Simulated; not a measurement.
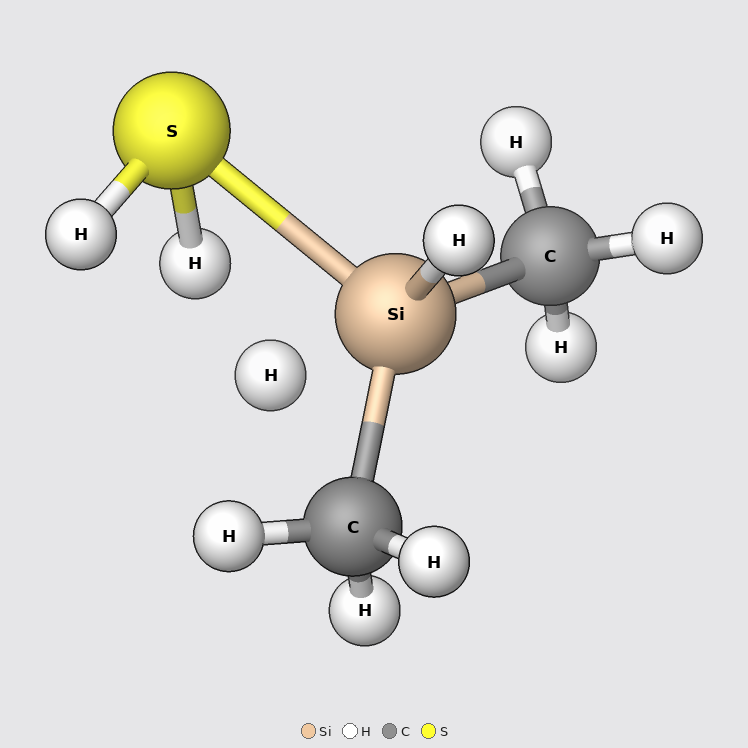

Geometry: start. Properties computed with RKS PBE0-D4/def2-SVP.

Q: Estimate the dipole moment.

A: 0.93 D.

Run time: the PBE0-D4/def2-SVP run behind this (14 atoms in its input) took 2.1 min (wall time) on 8 threads of Intel Xeon at 2.5 GHz. The host was shared, and the program was a development build.
